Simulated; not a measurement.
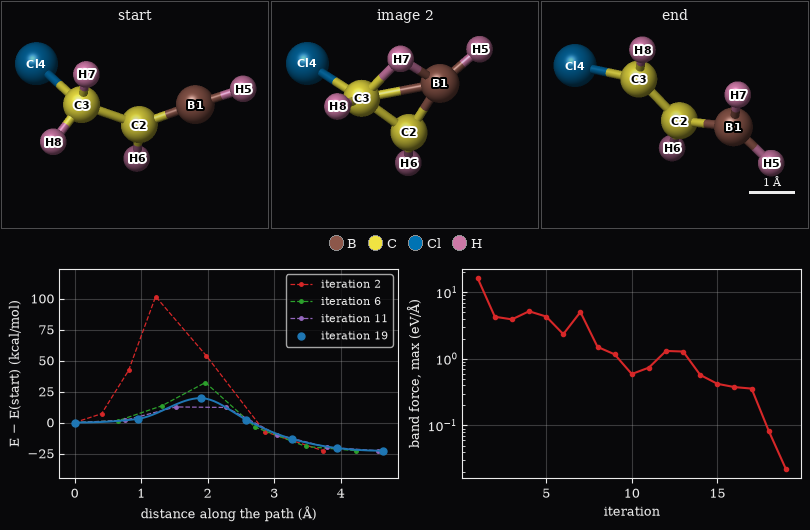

A nudged-elastic-band calculation for C2H4BCl. Images are numbered from 0 (start) to 6 (end). The plot follows the band through its iterations. The picture is a ball-and-stick view, seen from a free direction.

Method: RKS r2SCAN-D4/6-31G*. Run with 5 movable images; climbing image; force threshold 0.05 eV/Å; iteration limit 60; starting path through a guess of the saddle point.

Did the band converge, and can the barrier be trusted?

Answer. The result is final at these settings. The band converged in 19 iterations. The largest component of the band force went from 16 to 0.022 eV/Å. The climbing image converged on the top of the path. Its vibrational analysis gives one imaginary mode (883i cm⁻¹), as a transition state must have. The first iteration put the highest image at 142.9 kcal/mol. Forward barrier 19.7 kcal/mol, backward barrier 42.4 kcal/mol, with image 2 at the top; the reaction energy is −22.7 kcal/mol.

The run took 2.9 min on 2 threads of Arm Neoverse V2 (shared host), peak memory 0.14 GiB.
